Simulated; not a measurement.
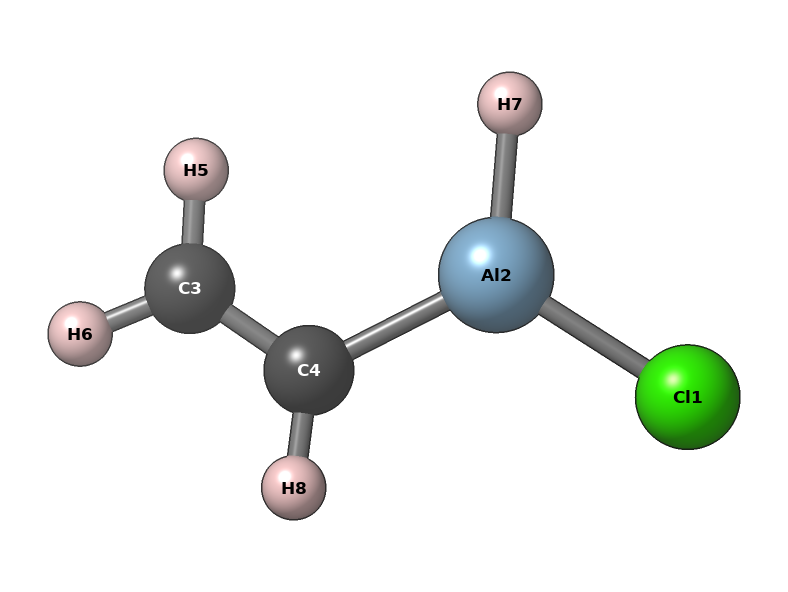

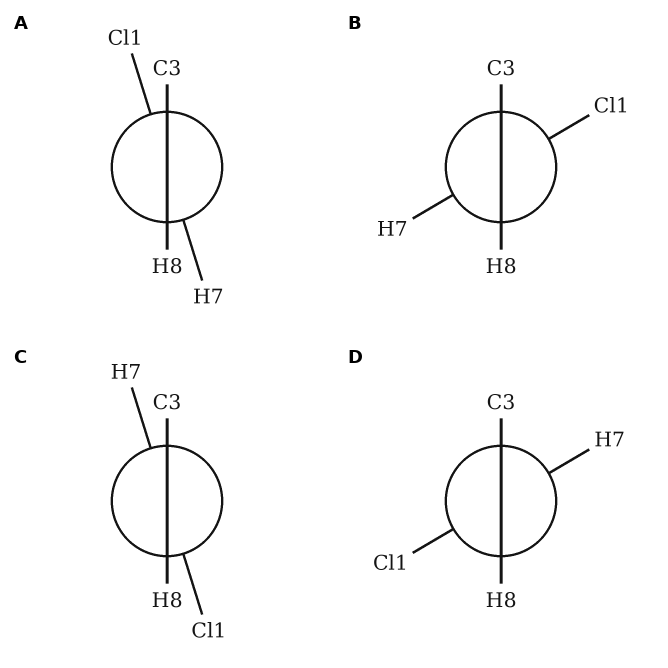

Atoms fade into the background with distance from the viewer. Bonds that would overlap in a projection are set slightly apart. The computed structure is the end point of a PBE0-D4/def2-TZVP optimisation. No frequency run is at hand to confirm it as a minimum.

Q: Which Newman projection shows the view along C4–Al2, with C4 in front?

A: C. The torsion angle C3–C4–Al2–Cl1 is 180°, antiperiplanar (anti).

The PBE0-D4/def2-TZVP run behind this (8 atoms in its input) took 23 s of wall time on 2 threads of Arm Neoverse V2. The host was shared, and the program was a development build.
